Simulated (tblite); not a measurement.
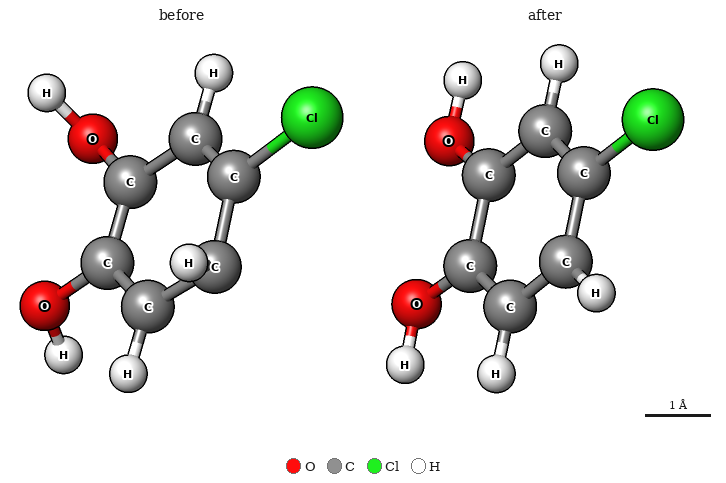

The structure of C$_{6}$H$_{5}$ClO$_{2}$ (charge +1, multiplicity 2) before (left) and after (right) a relaxation, at one scale.

Style: ball-and-stick. Shown from a free direction.

Computed with tblite 0.8.0, GFN2-xTB geometry optimisation, gas phase. 

> What changed between the two?

An H atom moves most after the best rigid fit: 0.93 Å. Largest moves by element: H 0.93 Å, Cl 0.38 Å, C 0.24 Å, O 0.16 Å. Near-neighbour distances that change, for instance: C–C 1.332 → 1.453 Å, C–C 1.476 → 1.369 Å, C–O 1.409 → 1.305 Å, C–Cl 1.775 → 1.693 Å. Bond angles that change, for instance: C–C–H 107.0° → 119.2°, C–C–H 108.7° → 120.6°, C–C–C 110.9° → 120.2°. Among other motions, torsion angles change about C–O by about 75°, C–O by about 70°. Over 60 geometry steps the energy falls by 293.1 kJ/mol.

Time and hardware: the GFN2-xTB geometry optimisation behind this (14 atoms in its input) took 0.36 s on one thread of Arm Neoverse V2, with a peak memory of 0.18 GiB. The host was shared with other jobs.
